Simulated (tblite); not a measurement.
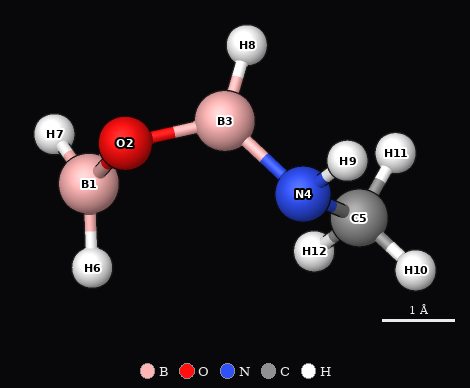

The input geometry (ball-and-stick view, seen at a tilt; atoms are numbered from 1 in the order of the input).

**CH7B2NO: geometry relaxation (part 1 of 4)**

- system: CH7B2NO
- method: GFN2-xTB geometry optimisation, gas phase (tblite 0.8.0)

It belongs to a series of runs on one base structure; here: H on B replaced by NHCH3.

### The input
```
{"job": {"kind": "relax", "xc": "GFN2-xTB", "basis": "xTB"}, "charge": 0, "multiplicity": 1}
B      2.048000     0.458300     0.883300
O      1.383400    -0.814100     1.154900
B      0.366200    -0.969900     0.140600
N     -1.074200    -0.494600     0.407700
C     -1.481600     0.481600    -0.577000
H      1.643100     1.450200     1.396400
H      2.996800     0.503800     0.187000
H      0.620300    -1.510300    -0.875300
H     -1.687300    -1.342000     0.315200
H     -2.526300     0.804800    -0.370700
H     -1.453200     0.050200    -1.612500
H     -0.833900     1.381300    -0.531600
```

The first line tells a small driver script what to run in tblite; the rest is the geometry in Å.

Run on 1 CPU thread, shared host.

Launched with:
```bash
OMP_NUM_THREADS=1 python <driver script> task.json out
```

### The program's output
```
step      E/eV     max force
  0    -413.39362    4.043
  1    -413.76333    2.645
  2    -413.93043    1.580
  3    -413.97772    0.854
  4    -414.02693    0.462
  5    -414.04433    0.538
  6    -414.10902    0.599
  7    -414.14425    0.614
  8    -414.18323    0.618
  9    -414.22958    0.704
 10    -414.29397    0.843
 11    -414.37093    0.996
 12    -414.44496    0.817
 13    -414.47119    0.883
 14    -414.52095    0.792
 15    -414.59953    0.912
 16    -414.77491    0.847
 17    -414.85682    1.202
 18    -414.96823    1.355
 19    -415.11709    1.243
 20    -415.18684    1.667
 21    -415.31946    0.990
 22    -415.39940    0.697
 23    -415.44823    0.629
 24    -415.49919    0.740
 25    -415.56731    0.830
 26    -415.64550    0.789
 27    -415.68549    0.450
 28    -415.70092    0.283
 29    -415.71254    0.312
 30    -415.72103    0.256
 31    -415.72810    0.237
 32    -415.73780    0.249
 33    -415.74855    0.266
 34    -415.75721    0.258
 35    -415.76437    0.243
 36    -415.77127    0.228
 37    -415.78038    0.367
 38    -415.79169    0.404
 39    -415.80130    0.309
 40    -415.80920    0.216
 41    -415.81666    0.264
 42    -415.82421    0.285
 43    -415.83125    0.233
 44    -415.83623    0.174
 45    -415.83868    0.162
 46    -415.84053    0.173
 47    -415.84229    0.135
 48    -415.84541    0.084
 49    -415.84646    0.076
 50    -415.84799    0.075
 51    -415.84904    0.081
 52    -415.84999    0.082
 53    -415.85052    0.071
 54    -415.85084    0.038
 55    -415.85101    0.031
 56    -415.85111    0.023
 57    -415.85116    0.023
 58    -415.85122    0.024
 59    -415.85128    0.025
 60    -415.85134    0.025
 61    -415.85142    0.022
 62    -415.85156    0.032
 63    -415.85179    0.043
 64    -415.85213    0.044
 65    -415.85246    0.034
 66    -415.85266    0.032
 67    -415.85276    0.030
 68    -415.85285    0.027
 69    -415.85294    0.022
 70    -415.85302    0.015
 71    -415.85306    0.015
 72    -415.85307    0.013
 73    -415.85309    0.009
```

### Trajectory as extended XYZ (Å, eV, eV/Å), 66 of the 74 frames kept, from step=0 to step=73
```
12
Properties=species:S:1:pos:R:3:forces:R:3 step=0 energy=-413.39362
B     2.0480    0.4583    0.8833   -0.9210  -1.8320   0.9270
O     1.3834   -0.8141    1.1549   -0.7330   2.6550  -2.9590
B     0.3662   -0.9699    0.1406    0.1390   0.2160   2.2970
N    -1.0742   -0.4946    0.4077    1.1690  -1.5460  -0.1690
C    -1.4816    0.4816   -0.5770   -0.5980   0.3650  -0.6340
H     1.6431    1.4502    1.3964    0.0490  -0.3720  -0.0430
H     2.9968    0.5038    0.1870   -0.0860  -0.2100   0.0700
H     0.6203   -1.5103   -0.8753    0.1180  -0.0220   0.0100
H    -1.6873   -1.3420    0.3152    0.5490   1.0310   0.2090
H    -2.5263    0.8048   -0.3707    0.5830  -0.1890  -0.0840
H    -1.4532    0.0502   -1.6125    0.0130   0.5140   0.3930
H    -0.8339    1.3813   -0.5316   -0.2830  -0.6100  -0.0170
12
Properties=species:S:1:pos:R:3:forces:R:3 step=1 energy=-413.76333
B     2.0348    0.4321    0.8965   -0.2080  -0.7010   0.4690
O     1.3729   -0.7762    1.1126   -0.5500   1.7650  -1.8920
B     0.3681   -0.9669    0.1734   -0.1110  -0.2020   0.8050
N    -1.0575   -0.5167    0.4053    0.7260  -0.2080  -0.3290
C    -1.4901    0.4868   -0.5860    0.0930  -0.2630   0.0140
H     1.6438    1.4449    1.3958    0.0430  -0.4130  -0.0050
H     2.9956    0.5008    0.1880   -0.2440  -0.2610   0.2590
H     0.6220   -1.5106   -0.8751    0.0540   0.0970   0.3820
H    -1.6794   -1.3273    0.3182    0.1760   0.3630   0.1390
H    -2.5180    0.8021   -0.3719    0.2120  -0.1310   0.0330
H    -1.4531    0.0576   -1.6069   -0.0100   0.3730   0.1390
H    -0.8379    1.3726   -0.5318   -0.1800  -0.4180  -0.0140
12
Properties=species:S:1:pos:R:3:forces:R:3 step=2 energy=-413.93043
B     2.0260    0.4064    0.9128    0.8990   1.2990  -0.0460
O     1.3550   -0.7178    1.0497   -0.3830  -0.0500  -0.2280
B     0.3655   -0.9718    0.2036   -0.6850  -0.5460  -0.8840
N    -1.0332   -0.5276    0.3955   -0.0930   0.2990  -0.1010
C    -1.4895    0.4805   -0.5877    0.2720  -0.3120   0.2850
H     1.6451    1.4321    1.3955    0.0320  -0.2790   0.1200
H     2.9884    0.4928    0.1956   -0.1480  -0.2790   0.3200
H     0.6239   -1.5080   -0.8643    0.0270  -0.0180   0.4310
H    -1.6727   -1.3137    0.3228    0.0200   0.0410   0.1370
H    -2.5101    0.7978   -0.3713    0.0500  -0.1590   0.1320
H    -1.4533    0.0698   -1.6017   -0.0050   0.1510  -0.1770
H    -0.8439    1.3589   -0.5323    0.0150  -0.1460   0.0120
12
Properties=species:S:1:pos:R:3:forces:R:3 step=3 energy=-413.97772
B     2.0361    0.4199    0.9141    0.4050   0.5500  -0.0020
O     1.3483   -0.7128    1.0404   -0.1190   0.3530  -0.2680
B     0.3566   -0.9788    0.1964   -0.4030  -0.3740  -0.6540
N    -1.0319   -0.5264    0.3936   -0.1650   0.2250  -0.0380
C    -1.4868    0.4769   -0.5850    0.1500  -0.2110   0.1520
H     1.6457    1.4275    1.3970    0.0120  -0.0720   0.1970
H     2.9861    0.4886    0.2001    0.0350  -0.2140   0.2140
H     0.6245   -1.5082   -0.8584    0.0150  -0.1280   0.2490
H    -1.6714   -1.3111    0.3250   -0.0470  -0.0010   0.1430
H    -2.5083    0.7952   -0.3696    0.0600  -0.1610   0.1320
H    -1.4533    0.0729   -1.6032   -0.0010   0.1300  -0.1530
H    -0.8443    1.3556   -0.5321    0.0570  -0.0980   0.0280
12
Properties=species:S:1:pos:R:3:forces:R:3 step=4 energy=-414.02693
B     2.0532    0.4399    0.9193   -0.1080  -0.0540  -0.0220
O     1.3356   -0.6830    1.0093   -0.1370   0.2760  -0.2770
B     0.3368   -0.9963    0.1789    0.1760   0.0880  -0.0610
N    -1.0307   -0.5235    0.3895   -0.2320  -0.0070   0.1160
C    -1.4815    0.4675   -0.5800   -0.0680   0.0730  -0.1360
H     1.6467    1.4194    1.4047    0.0040   0.3080   0.3420
H     2.9848    0.4768    0.2115    0.4080  -0.0820   0.0130
H     0.6260   -1.5125   -0.8446    0.0120  -0.4160  -0.2010
H    -1.6698   -1.3050    0.3326   -0.2150  -0.1070   0.1520
H    -2.5025    0.7870   -0.3642    0.0230  -0.1350   0.1280
H    -1.4534    0.0823   -1.6079    0.0050   0.0560  -0.1170
H    -0.8441    1.3467   -0.5312    0.1320   0.0020   0.0630
12
Properties=species:S:1:pos:R:3:forces:R:3 step=6 energy=-414.10902
B     2.0731    0.4765    0.9242   -0.3120  -0.1510  -0.1180
O     1.3003   -0.6088    0.9315    0.2200   0.2060   0.0330
B     0.3156   -1.0134    0.1430    0.0580   0.3400   0.1160
N    -1.0485   -0.5246    0.3924    0.0810  -0.4560  -0.1670
C    -1.4786    0.4601   -0.5857   -0.1120   0.1330  -0.0830
H     1.6522    1.4376    1.4541    0.2870   0.2020   0.1790
H     3.0267    0.4494    0.2343    0.2940   0.1570   0.1710
H     0.6286   -1.5678   -0.8454   -0.1540  -0.4990  -0.2940
H    -1.6918   -1.3058    0.3618   -0.2640  -0.0120   0.0830
H    -2.4931    0.7606   -0.3419   -0.1430   0.0980  -0.0280
H    -1.4531    0.1035   -1.6277   -0.0090  -0.0430   0.0400
H    -0.8301    1.3318   -0.5226    0.0520   0.0260   0.0670
12
Properties=species:S:1:pos:R:3:forces:R:3 step=7 energy=-414.14425
B     2.0795    0.4969    0.9237   -0.2090  -0.0600  -0.1440
O     1.2835   -0.5653    0.8892    0.2620   0.1380   0.0720
B     0.3057   -1.0162    0.1236    0.0730   0.2260   0.0220
N    -1.0582   -0.5331    0.3908    0.1650  -0.4770  -0.3490
C    -1.4788    0.4584   -0.5901   -0.0990   0.0580   0.0480
H     1.6611    1.4526    1.4862    0.4290   0.0590   0.0410
H     3.0568    0.4371    0.2510    0.1100   0.2770   0.3070
H     0.6269   -1.6098   -0.8518   -0.2580  -0.3820  -0.0890
H    -1.7104   -1.3074    0.3802   -0.2510   0.0190   0.0130
H    -2.4911    0.7477   -0.3296   -0.1680   0.2070  -0.1190
H    -1.4531    0.1144   -1.6385   -0.0280  -0.0660   0.1340
H    -0.8208    1.3242   -0.5163   -0.0270   0.0020   0.0650
12
Properties=species:S:1:pos:R:3:forces:R:3 step=8 energy=-414.18323
B     2.0853    0.5223    0.9202    0.0160   0.0810  -0.1040
O     1.2665   -0.5108    0.8380    0.1400   0.0010  -0.0230
B     0.2964   -1.0171    0.0989    0.1490   0.0000  -0.0770
N    -1.0674   -0.5510    0.3815    0.1600  -0.3760  -0.4640
C    -1.4807    0.4564   -0.5936   -0.0720  -0.0370   0.1730
H     1.6807    1.4711    1.5255    0.5330  -0.0910  -0.1100
H     3.0945    0.4277    0.2779   -0.0880   0.3940   0.4110
H     0.6194   -1.6672   -0.8591   -0.3230  -0.1920   0.1950
H    -1.7379   -1.3094    0.4024   -0.1830   0.0380  -0.0910
H    -2.4915    0.7360   -0.3172   -0.1450   0.2930  -0.2000
H    -1.4538    0.1265   -1.6489   -0.0630  -0.0700   0.2230
H    -0.8103    1.3147   -0.5074   -0.1240  -0.0400   0.0670
12
Properties=species:S:1:pos:R:3:forces:R:3 step=9 energy=-414.22958
B     2.0929    0.5537    0.9148    0.2270   0.1130  -0.0090
O     1.2472   -0.4444    0.7734    0.0310  -0.0470  -0.1840
B     0.2892   -1.0190    0.0689    0.1870  -0.2840  -0.1650
N    -1.0754   -0.5796    0.3611    0.0320  -0.2030  -0.4640
C    -1.4845    0.4532   -0.5945   -0.0380  -0.1160   0.2560
H     1.7148    1.4914    1.5704    0.5610  -0.2230  -0.2440
H     3.1378    0.4243    0.3185   -0.2540   0.4800   0.4480
H     0.6041   -1.7394   -0.8632   -0.3090   0.0210   0.4800
H    -1.7740   -1.3107    0.4270   -0.0290   0.0490  -0.2280
H    -2.4944    0.7277   -0.3064   -0.0880   0.3380  -0.2440
H    -1.4561    0.1400   -1.6567   -0.1120  -0.0600   0.2770
H    -0.8005    1.3021   -0.4953   -0.2090  -0.0700   0.0770
12
Properties=species:S:1:pos:R:3:forces:R:3 step=10 energy=-414.29397
B     2.1059    0.5953    0.9082    0.3470  -0.0320   0.0950
O     1.2223   -0.3506    0.6783   -0.1020  -0.0340  -0.4610
B     0.2827   -1.0266    0.0280    0.2690  -0.4900  -0.1290
N    -1.0836   -0.6260    0.3227   -0.2310   0.0100  -0.3640
C    -1.4911    0.4469   -0.5909   -0.0040  -0.1490   0.2840
H     1.7740    1.5136    1.6261    0.4750  -0.3500  -0.3610
H     3.1913    0.4304    0.3837   -0.3870   0.5030   0.4040
H     0.5768   -1.8380   -0.8589   -0.1790   0.2680   0.7790
H    -1.8232   -1.3100    0.4556    0.2510   0.0490  -0.4050
H    -2.5001    0.7240   -0.2971   -0.0070   0.3320  -0.2300
H    -1.4617    0.1575   -1.6606   -0.1740  -0.0430   0.2840
H    -0.7921    1.2829   -0.4770   -0.2580  -0.0640   0.1030
12
Properties=species:S:1:pos:R:3:forces:R:3 step=11 energy=-414.37093
B     2.1173    0.6217    0.9041    0.3250  -0.1440   0.1300
O     1.2053   -0.2735    0.5925   -0.1610  -0.0440  -0.5800
B     0.2850   -1.0374    0.0002    0.1880  -0.5310  -0.0950
N    -1.0876   -0.6741    0.2769   -0.4200   0.3290  -0.2150
C    -1.4986    0.4402   -0.5816   -0.0070  -0.1300   0.2100
H     1.8389    1.5220    1.6599    0.2380  -0.3520  -0.3270
H     3.2241    0.4520    0.4489   -0.3030   0.3670   0.2280
H     0.5467   -1.9139   -0.8401    0.0520   0.3700   0.9230
H    -1.8588   -1.3060    0.4685    0.4250  -0.0870  -0.4870
H    -2.5076    0.7333   -0.2983    0.0620   0.2260  -0.1120
H    -1.4705    0.1692   -1.6532   -0.2090  -0.0100   0.1770
H    -0.7930    1.2657   -0.4597   -0.1900   0.0060   0.1480
12
Properties=species:S:1:pos:R:3:forces:R:3 step=12 energy=-414.44496
B     2.1230    0.6191    0.9043    0.1900  -0.0440   0.1070
O     1.2046   -0.2458    0.5478   -0.2110  -0.1200  -0.5190
B     0.2955   -1.0498   -0.0019   -0.1520  -0.3490  -0.0650
N    -1.0862   -0.7028    0.2377   -0.2330   0.6470   0.0070
C    -1.5053    0.4354   -0.5683   -0.0890   0.0370  -0.0110
H     1.8865    1.5091    1.6537   -0.0760  -0.0910   0.0110
H     3.2198    0.4852    0.4899    0.2140   0.1050  -0.0950
H     0.5264   -1.9329   -0.8052    0.3000   0.0460   0.7580
H    -1.8627   -1.3016    0.4549    0.1900  -0.4330  -0.3920
H    -2.5143    0.7556   -0.3114    0.0790   0.0460   0.0860
H    -1.4810    0.1696   -1.6348   -0.2010   0.0390  -0.0810
H    -0.8050    1.2584   -0.4486   -0.0100   0.1160   0.1940
12
Properties=species:S:1:pos:R:3:forces:R:3 step=13 energy=-414.47119
B     2.1389    0.6389    0.9071   -0.4940  -0.6530  -0.3300
O     1.1840   -0.1810    0.4625    0.1810   0.0020  -0.2870
B     0.2866   -1.0704   -0.0249    0.1000   0.3840   0.2690
N    -1.0938   -0.7228    0.2051   -0.2840   0.2170   0.1600
C    -1.5112    0.4291   -0.5616   -0.0960   0.2960  -0.2160
H     1.9296    1.5094    1.6794   -0.2550  -0.0810   0.0590
H     3.2464    0.4982    0.5365    0.2330  -0.0260  -0.1770
H     0.5138   -1.9851   -0.7705    0.4050  -0.0460   0.7210
H    -1.8800   -1.3048    0.4571    0.3940  -0.3310  -0.4410
H    -2.5151    0.7600   -0.3083   -0.0050   0.0260   0.1700
H    -1.4918    0.1823   -1.6325   -0.2010   0.0650  -0.1160
H    -0.8062    1.2455   -0.4318    0.0220   0.1450   0.1890
12
Properties=species:S:1:pos:R:3:forces:R:3 step=15 energy=-414.59953
B     2.1293    0.6002    0.9018   -0.0860  -0.0290  -0.2310
O     1.1922   -0.2060    0.4419    0.4260   0.2230  -0.0360
B     0.2804   -1.0696    0.0018   -0.3650   0.6410   0.2960
N    -1.0987   -0.6872    0.2090    0.2100  -0.2170   0.2560
C    -1.5190    0.4453   -0.5664   -0.0960   0.3240  -0.1750
H     1.9152    1.4839    1.6583   -0.2760  -0.1150   0.1970
H     3.2409    0.5137    0.5195    0.1980  -0.1200  -0.2040
H     0.5448   -1.9630   -0.6940    0.3000  -0.8200   0.2630
H    -1.8413   -1.3351    0.4038    0.0000  -0.3130  -0.4070
H    -2.5147    0.7763   -0.3075   -0.2500   0.0940   0.2040
H    -1.5116    0.1821   -1.6310   -0.1230   0.1600  -0.1930
H    -0.8163    1.2588   -0.4189    0.0640   0.1720   0.0290
12
Properties=species:S:1:pos:R:3:forces:R:3 step=16 energy=-414.77491
B     2.1276    0.5683    0.8786    0.3910   0.6430  -0.2940
O     1.1902   -0.1395    0.2839    0.4980   0.0500   0.3460
B     0.2509   -1.0610    0.0190    0.1420   0.7400  -0.0120
N    -1.1179   -0.6721    0.1836    0.3340  -0.7780  -0.0030
C    -1.5427    0.4774   -0.5754   -0.0540  -0.0170   0.1640
H     1.9405    1.4471    1.6808   -0.4600  -0.5150   0.0450
H     3.2880    0.5450    0.5524   -0.3510  -0.3350  -0.2410
H     0.5889   -2.0483   -0.5185   -0.0460  -0.5850   0.5470
H    -1.8093   -1.4011    0.3123   -0.0540   0.1620  -0.4110
H    -2.5262    0.8067   -0.2879   -0.4300   0.1420   0.2130
H    -1.5622    0.2089   -1.6384    0.0120   0.3550  -0.0940
H    -0.8265    1.2680   -0.3723    0.0180   0.1380  -0.2600
12
Properties=species:S:1:pos:R:3:forces:R:3 step=17 energy=-414.85682
B     2.1288    0.5491    0.8589    0.6520   0.9850  -0.2220
O     1.2037   -0.1169    0.2093    0.3310  -0.0850   0.4410
B     0.2396   -1.0403    0.0375    0.6830   0.1650  -0.2870
N    -1.1222   -0.6679    0.1724    0.0270  -0.7420  -0.3220
C    -1.5587    0.4994   -0.5785   -0.0250  -0.3020   0.4100
H     1.9397    1.4117    1.6851   -0.5260  -0.6080   0.0400
H     3.3031    0.5611    0.5575   -0.4730  -0.4070  -0.3060
H     0.6194   -2.0944   -0.3971   -0.3510  -0.0490   0.7510
H    -1.7828   -1.4420    0.2405   -0.0210   0.4890  -0.3340
H    -2.5409    0.8312   -0.2746   -0.3120   0.0540   0.1840
H    -1.5937    0.2277   -1.6427    0.0820   0.4550   0.0470
H    -0.8347    1.2807   -0.3501   -0.0660   0.0450  -0.4020
12
Properties=species:S:1:pos:R:3:forces:R:3 step=18 energy=-414.96823
B     2.1365    0.5412    0.8386    0.7570   1.1230  -0.0250
O     1.2295   -0.1167    0.1762    0.0150  -0.1580   0.2470
B     0.2443   -1.0161    0.0562    0.7760  -0.4900  -0.3370
N    -1.1215   -0.6718    0.1632   -0.0320  -0.2650  -0.6500
C    -1.5727    0.5152   -0.5748   -0.0420  -0.4740   0.4800
H     1.9199    1.3687    1.6804   -0.4750  -0.4830   0.1770
H     3.2998    0.5679    0.5435   -0.2670  -0.3450  -0.3670
H     0.6421   -2.1195   -0.2845   -0.5310   0.2770   0.7570
H    -1.7553   -1.4688    0.1685   -0.1100   0.5030  -0.2160
H    -2.5593    0.8548   -0.2625   -0.0490  -0.1120   0.1450
H    -1.6176    0.2480   -1.6443    0.1050   0.5000   0.2160
H    -0.8444    1.2965   -0.3422   -0.1470  -0.0760  -0.4270
12
Properties=species:S:1:pos:R:3:forces:R:3 step=19 energy=-415.11709
B     2.1625    0.5516    0.8087   -0.0610   0.5510  -0.2680
O     1.2637   -0.0913    0.1000   -0.1530  -0.3370   0.4590
B     0.2615   -0.9947    0.0732    0.7530  -0.7930  -0.2210
N    -1.1192   -0.6931    0.1232    0.3940   0.4600  -0.7770
C    -1.5971    0.5284   -0.5589    0.0150  -0.4640   0.2210
H     1.8979    1.2956    1.6860   -0.4300  -0.2050   0.3850
H     3.2994    0.5767    0.5330    0.2870  -0.1960  -0.4950
H     0.6600   -2.1700   -0.0919   -0.6090   0.9010   0.6010
H    -1.7226   -1.4984    0.0591   -0.3390   0.2240  -0.0790
H    -2.5871    0.8892   -0.2415    0.2700  -0.4100   0.1810
H    -1.6548    0.2925   -1.6399    0.0910   0.5010   0.3510
H    -0.8630    1.3126   -0.3330   -0.2170  -0.2310  -0.3580
12
Properties=species:S:1:pos:R:3:forces:R:3 step=20 energy=-415.18684
B     2.1807    0.5722    0.7846   -0.3640   0.5450   0.5130
O     1.3174   -0.1551    0.1740   -0.4120   0.0220  -0.6180
B     0.2963   -0.9700    0.1019   -0.1660  -1.6590   0.0020
N    -1.0901   -0.6864    0.1207   -0.2850   0.4330  -1.0270
C    -1.6057    0.5283   -0.5444    0.1210  -0.0270  -0.0310
H     1.8039    1.2297    1.6683    0.0810   0.2890   0.6810
H     3.2612    0.5480    0.4465    1.2630   0.2550  -0.4920
H     0.6709   -2.1277    0.0120   -0.5870   0.2790   0.4190
H    -1.6901   -1.4995   -0.0218    0.0610   0.4880   0.1110
H    -2.6049    0.8962   -0.2220    0.5950  -0.6070   0.1390
H    -1.6603    0.3280   -1.6351   -0.0380   0.2790   0.4070
H    -0.8782    1.3353   -0.3666   -0.2700  -0.2960  -0.1050
12
Properties=species:S:1:pos:R:3:forces:R:3 step=21 energy=-415.31946
B     2.1829    0.5914    0.7812   -0.4880  -0.0570  -0.0500
O     1.3084   -0.1151    0.1206   -0.4340  -0.3110  -0.0570
B     0.2984   -0.9913    0.0902    0.0760  -0.6550   0.0480
N    -1.0915   -0.7005    0.0860    0.3970   0.6020  -0.6790
C    -1.6090    0.5236   -0.5394    0.1160   0.0350  -0.1990
H     1.8202    1.2227    1.6934    0.0120   0.1900   0.5070
H     3.2885    0.5528    0.4626    0.7110   0.2500  -0.3520
H     0.6558   -2.1541    0.0561   -0.4060   0.4830   0.3520
H    -1.6980   -1.4942   -0.0290   -0.2660   0.0120   0.0280
H    -2.6023    0.8919   -0.2137    0.4850  -0.6140   0.2210
H    -1.6683    0.3474   -1.6285   -0.0710   0.2400   0.2110
H    -0.8837    1.3248   -0.3615   -0.1320  -0.1750  -0.0280
12
Properties=species:S:1:pos:R:3:forces:R:3 step=22 energy=-415.39940
B     2.1797    0.6043    0.7723   -0.3070  -0.3770  -0.2930
O     1.3036   -0.1007    0.0881   -0.2070  -0.3480   0.3190
B     0.3031   -1.0097    0.0893    0.0890   0.1030   0.0380
N    -1.0798   -0.6976    0.0513    0.1930  -0.1750  -0.4580
C    -1.6113    0.5234   -0.5386    0.1810   0.1160  -0.2540
H     1.8150    1.2067    1.7168    0.0910   0.0570   0.2110
H     3.3129    0.5560    0.4536    0.0440   0.3140  -0.1580
H     0.6445   -2.1608    0.1198   -0.2710   0.3540   0.2650
H    -1.6998   -1.4945   -0.0528   -0.0320   0.2890   0.0860
H    -2.5957    0.8799   -0.1985    0.2900  -0.5600   0.2970
H    -1.6789    0.3728   -1.6214   -0.1210   0.1730  -0.1010
H    -0.8923    1.3194   -0.3617    0.0500   0.0530   0.0490
```

Time and hardware: the GFN2-xTB geometry optimisation behind this (12 atoms in its input) took 0.43 s of wall time on one thread of Arm Neoverse N1, with a peak memory of 0.18 GiB. The machine was shared with other jobs.
